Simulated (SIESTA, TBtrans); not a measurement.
# Green-function transport: 21 atomic layers of ZnSe(001), Se-terminated, between Au(100) leads (relaxed at zero bias, lead layers held), part 3 of 3

Which level of theory is enough for the transmission of 21 atomic layers of ZnSe(001), Se-terminated, between Au(100) leads (relaxed at zero bias, lead layers held)? The current runs along the third cell vector; the first and last atoms are layers of the leads.

SIESTA 5.4.2 and TBtrans 5.4.2; PBE, numerical atomic orbitals (DZP), PseudoDojo norm-conserving files converted to PSML; other levels are named step by step (the session's first sound run).

So far, conductance (G₀): step 5 (T(E) at 0 V, case PBE, DZP, periodic) 5.0e-4. Also open channels of the lead: step 5 1.83.

**7. T(E) at 0 V, case basis SZP**

This step: PBE, numerical atomic orbitals (SZP), PseudoDojo norm-conserving files converted to PSML; Hamiltonian of the periodic cell between leads' self-energies (TBtrans 5.4.2).

TBT.fdf

```
TS.Voltage 0 eV
TBT.HS DEV.TSHS
%block TBT.k
  8 0 0 0.0
  0 8 0 0.0
  0 0 1 0.0
%endblock TBT.k
%block TBT.Contour.line
  from -1.02 eV to 1.02 eV
  delta 0.04 eV
  method mid-rule
%endblock TBT.Contour.line
TBT.T.Bulk true
TBT.DOS.Gf true
TBT.T.Eig 3
TBT.Elecs.Eta 0.0001 eV
%include DEV.fdf
```

Launch:

```bash
$ OMP_NUM_THREADS=1 mpirun -n 4 tbtrans TBT.fdf > szp.tbt0.out
```

Output:

```text
[set-up: chosen lines alone; mixer, timer, moment and ruler lines and repeats of a warning are left out throughout]
                           *  WELCOME TO TBtrans  *
reinit: Reading from file TBT.fdf
reinit: System Label: DEV
tbt: Number of transport k-points = 34
tbt: Electronic temperature (reference)             =  300.0000 K
tbt: No applied bias
tbt:           >> Electrodes <<
tbt: >> Left
tbt:   Chemical shift                               =    0.000000 eV
tbt:   Electronic temperature                       =  300.000000 K
[...]
tbt:   Electronic temperature                       =  300.000000 K
tbt:   Electrode self-energy imaginary Eta          =  0.1000E-03 eV
ts:              >> TBtrans contour <<
 Left principal cell is perfect!
 Right principal cell is perfect!
Region (31): [A]-device
  [ 9 -- 39 ]
  [ 1 -- 8 ]
  [ 9 -- 14 ]
  [ 40 -- 47 ]
  [ 34 -- 39 ]
Region (7): [TRI] device region
tbt: [memory] sum of electrode and sparse: 7.108 MB
tbt: Estimated file size of DEV.TBT.nc: 4.161 MB
[...]
Currents (ensure entire Fermi function window):
Left -> Right, V [V] / I [A]:  0.00000     V /  0.00000     A
Left -> Right, V [V] / P [W]:  0.00000     V /  0.00000     W
```

It took 53 s on 4 MPI ranks of Arm Neoverse V2, shared host; peak memory 0.2 GiB.

This step gave:

```
transmission at the Fermi level : 4.21e-7
open channels of the lead       : 1.828
conductance                     : 4.27e-7 G₀
conductance per area            : 1.90e8 S/m²
thermopower                     : 14.08 μV/K
```

One spin. Table of transmission by energy, zero at the Fermi level:

| energy (eV) | transmission |
| --- | --- |
| -1.000 | 7.5e-4 |
| -0.800 | 6.4e-5 |
| -0.600 | 7.3e-6 |
| -0.400 | 1.8e-6 |
| -0.200 | 7.2e-7 |
| 0.000 | 4.2e-7 |
| 0.200 | 3.4e-7 |
| 0.400 | 3.5e-7 |
| 0.600 | 4.6e-7 |
| 0.800 | 7.2e-7 |
| 1.000 | 1.4e-6 |

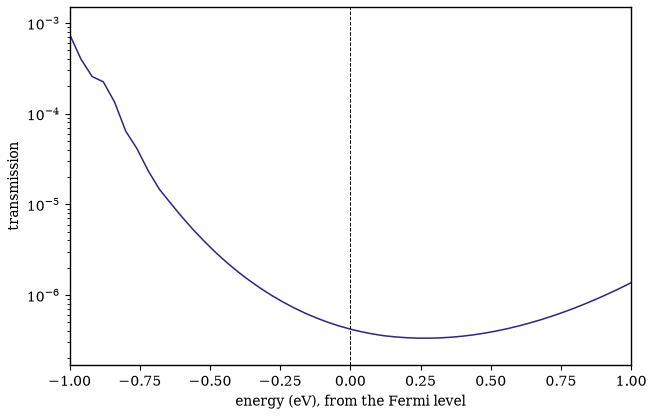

Transmission, plotted against energy.

The conductance is 4.3e-7 G0, 8.5e-4 times that of the case PBE, DZP, periodic. The largest eigenchannels at the Fermi level pass 2.9e-7 and 1.3e-7 (means over the transverse mesh). The thermopower is positive, since T(E) falls through the Fermi level. Per area that is a resistance of 5257 Ω µm².

**8. Levels compared**

This step: transmission of one junction over levels of basis, functional and code, with cost (SIESTA post-processed).

The levels are set side by side. They share one geometry, unless a row names other leads, so they differ by the settings that each row names.

Times from shared hosts. Ladder, by row:

| level | program | T at E_F, sum over listed spins | conductance (G0) | r.m.s. of T(E) from the first row | core-minutes, all zero-bias steps |
| --- | --- | --- | --- | --- | --- |
| PBE, DZP, periodic | TBtrans | 4.90e-4 | 5.04e-4 | 0 | 75.51 |
| basis SZP | TBtrans | 4.21e-7 | 4.27e-7 | 0.005729 | 28.03 |

1e-10 stands for smaller values and for energies where a level's lead has no channel. Transmission against energy, zero at the Fermi level:

| energy (eV) | PBE, DZP, periodic | basis SZP |
| --- | --- | --- |
| -1.000 | 0.00632 | 7.5e-4 |
| -0.920 | 0.00355 | 2.6e-4 |
| -0.800 | 0.00175 | 6.4e-5 |
| -0.720 | 0.00105 | 2.3e-5 |
| -0.600 | 6.0e-4 | 7.3e-6 |
| -0.520 | 4.6e-4 | 3.9e-6 |
| -0.400 | 3.6e-4 | 1.8e-6 |
| -0.320 | 3.3e-4 | 1.2e-6 |
| -0.200 | 3.4e-4 | 7.2e-7 |
| -0.120 | 3.7e-4 | 5.6e-7 |
| 0.000 | 4.9e-4 | 4.2e-7 |
| 0.120 | 7.9e-4 | 3.6e-7 |
| 0.200 | 0.00126 | 3.4e-7 |
| 0.320 | 0.00333 | 3.4e-7 |
| 0.400 | 0.00775 | 3.5e-7 |
| 0.480 | 0.0150 | 3.8e-7 |
| 0.520 | 0.0152 | 4.0e-7 |
| 0.600 | 0.0102 | 4.6e-7 |
| 0.720 | 0.00622 | 5.9e-7 |
| 0.800 | 0.00580 | 7.2e-7 |
| 0.880 | 0.00666 | 9.1e-7 |
| 1.000 | 0.0129 | 1.4e-6 |

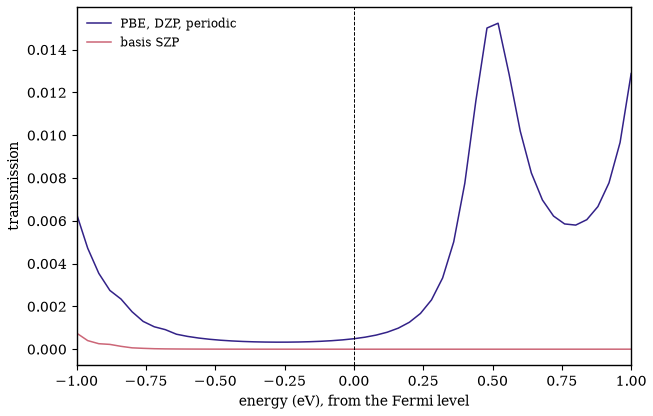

Transmission, plotted against energy.

**9. Results**

```
conductance, PBE, DZP, periodic                                                      : 5.0e-4 G₀
conductance, basis SZP                                                               : 4.3e-7 G₀
largest force component left on a free atom in the relaxation shown, at its settings : 0.0816 eV/Å
```

What this shows: The conductance is 5.0e-4 G0 by PBE, DZP, periodic and spans 4.3e-7 (basis SZP) to 5.0e-4 G0 (PBE, DZP, periodic) over the 2 levels of the ladder counted here; side tests aren't counted. So the choice decides the result. In the case PBE, DZP, periodic the junction passes 0.028 % of what the lead's channels allow, which is tunnelling. Among rungs that give a conductance the cost spans 28 to 76 core-minutes on shared hosts, where costs within about 30 % count as alike and the number of cycles enters too; no other level comes within 10 % of the conductance by PBE, DZP, periodic. The transverse mesh and the energy step were not refined, so the conductance is not shown to be converged. The barrier is strained to the lead's lattice, with one termination and registry; semilocal functionals give it too small a gap. Spin-orbit coupling is left out. Of the session's 8 records, 1 is not shown: repeated electrode runs and relaxations, cycles of the same form as earlier ones, some side tests of settings, or summaries that rest on unsound runs.

[Logs are printed without paths, hosts, clocks, repeated set-up lines and the standing remarks that a program may print on its own settings, such as how far it seeks lower states.]

[Hosts, paths, dates, database ids (printed as entryN), source tags and the programs' standing remarks are cut or masked in the printed files.]

[The hand estimate by Mott's formula is printed only where it lies within 25 % of the full integral.]
